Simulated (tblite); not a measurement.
## C5H8Si (charge +1): frequency calculation

C5H8Si, charge +1, multiplicity 2, computed with GFN2-xTB harmonic vibrations, gas phase (tblite 0.8.0).

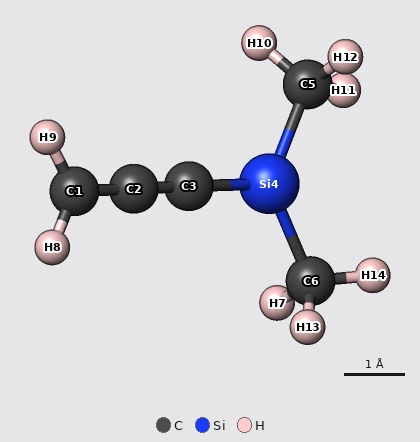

**Figure 1.** The structure (ball-and-stick view, seen at a tilt; atoms are numbered from 1 in the order of the input). Bond lengths as drawn: C–C 1.24 to 1.33 Å, C–H 1.08 to 1.09 Å and C–Si 1.81 to 1.88 Å.

The input
```
{"job": {"kind": "ir", "xc": "GFN2-xTB", "basis": "xTB"}, "charge": 1, "multiplicity": 2}
C      3.659167    -0.218253    -0.099652
C      2.355205    -0.081477     0.141740
C      1.141726     0.042875     0.366802
Si    -0.625786     0.241760     0.684405
C     -1.476462    -0.951399     1.857978
C     -1.532784     1.637628    -0.183945
H     -1.892295     1.321867    -1.162987
H      4.177142     0.467248    -0.750439
H      4.225184    -1.017522     0.349905
H     -1.159612    -1.979209     1.682921
H     -2.560886    -0.913353     1.751144
H     -1.240907    -0.716224     2.895498
H     -0.884439     2.499307    -0.341497
H     -2.398778     1.970085     0.388642
```

The first line tells a small driver script what to run in tblite; the rest is the geometry in Å.

Machine: 1 CPU thread, shared host.

Launched with:
```bash
OMP_NUM_THREADS=1 python <driver script> task.json out
```

What the program printed
```
mode    cm-1     km/mol
  1     -17.5      0.01
  2      35.3      0.02
  3      75.8      0.06
  4     106.0      0.29
  5     108.1      3.19
  6     151.2      7.13
  7     216.0     51.41
  8     224.9     20.20
  9     313.4      2.62
 10     377.8      0.13
 11     558.3     12.32
 12     752.2     18.41
 13     770.9      0.28
 14     783.1     46.19
 15     797.9      3.81
 16     835.0    110.76
 17     864.2    166.96
 18     872.1    237.54
 19     907.4      1.93
 20    1258.5     87.60
 21    1353.0     73.97
 22    1357.4     26.86
 23    1389.0      1.24
 24    1407.5     13.25
 25    1408.6     11.65
 26    1414.1      5.55
 27    1414.4      4.60
 28    2077.6    307.59
 29    3004.1     14.71
 30    3007.8      3.82
 31    3010.8      5.98
 32    3013.7      1.05
 33    3015.1     22.62
 34    3019.2     15.31
 35    3085.4     55.32
 36    3112.7      9.09
ZPE 275.835  H(298)-E 304.835  G(298)-E 182.199 kJ/mol  S 411.32 J/(mol K)
```

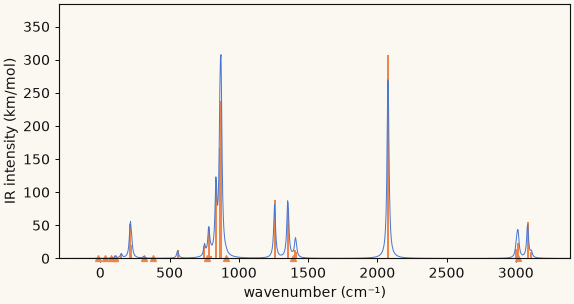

**Figure 2.** Harmonic infrared spectrum, unscaled: sticks (degenerate modes added up, dark ones marked on the axis) with a Lorentzian envelope of 16 cm⁻¹ full width, scaled to the tallest stick; imaginary modes are drawn at negative wavenumbers. 36 modes from 18i to 3113 cm⁻¹, 1 imaginary beyond 8i (18i cm⁻¹): not a clean minimum; so soft a mode can be a shallow saddle, an incomplete relaxation or noise of the force constants. The strongest line is at 2078 cm⁻¹ (308 km/mol).

Key numbers

| quantity | value |
| --- | --- |
| outcome | converged |
| total energy | −434.3146 eV |
| zero-point energy | 65.9260 kcal/mol |
| peak memory | 0.55 GiB |

The GFN2-xTB harmonic vibrations run behind this (14 atoms in its input) took 0.37 s of wall time on one thread of Arm Neoverse V2. The machine was shared with other jobs, which can slow a run.
